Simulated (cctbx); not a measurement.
# What bonding does to the structure factors of TiCo

TiCo in the cubic space group Pm3̄m, with a = 2.978 Å. Static structure factors of the conventional cell, from a density by PBE in GPAW (a 450 eV cutoff and 8 × 8 × 8 k-points), are set against those of free spherical atoms at the same places. The cell and the atoms were relaxed with PBE first. The run is spin-polarised and started ferromagnetic.

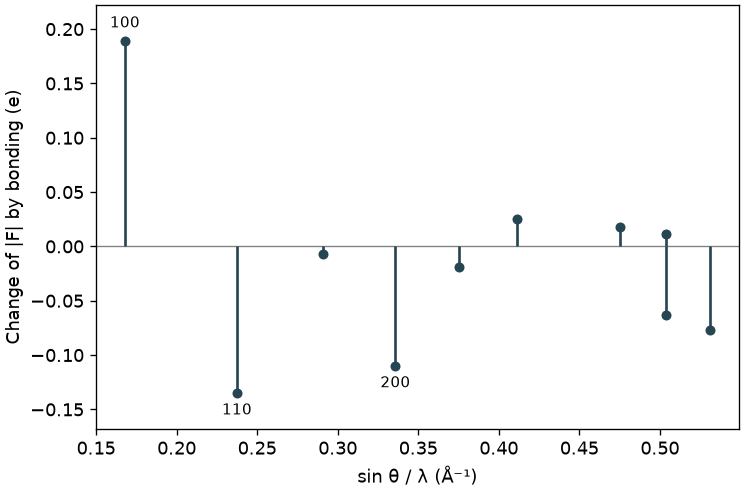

Among the reflections shown the largest change is on 100: |F| goes from 5.19 to 5.38 e, a change of +3.6 %.

| reflection | d (Å) | free atoms (e) | crystal (e) | change (e) |
| --- | --- | --- | --- | --- |
| 100 | 2.978 | 5.19 | 5.38 | 0.189 |
| 110 | 2.106 | 34.57 | 34.44 | −0.135 |
| 111 | 1.719 | 4.48 | 4.48 | −0.007 |
| 200 | 1.489 | 28.79 | 28.68 | −0.110 |
| 210 | 1.332 | 3.95 | 3.94 | −0.019 |
| 211 | 1.216 | 25.00 | 25.03 | 0.025 |
| 220 | 1.053 | 22.32 | 22.34 | 0.018 |
| 221 | 0.993 | 3.02 | 3.03 | 0.011 |

The run says nothing on whether this crystal structure is the stable one.

Values given without a source come from calculations.

Measured cost of this study's runs, whether or not they are used above (TiCo), on shared hosts:

| program | run | level | atoms | k-mesh | cutoff | hardware | wall time |
| --- | --- | --- | --- | --- | --- | --- | --- |
| GPAW | SCF and density | PBE, spin-polarised | 2 | 8×8×8 | 450 eV | 4 MPI ranks of Arm Neoverse N1 | 16 s |
| cctbx | structure factors | – | – | – | – | 1 thread of Arm Neoverse N1 | 0.4 s |

Each time is that of one step. Some steps read the files of earlier runs, which need not all be listed here.
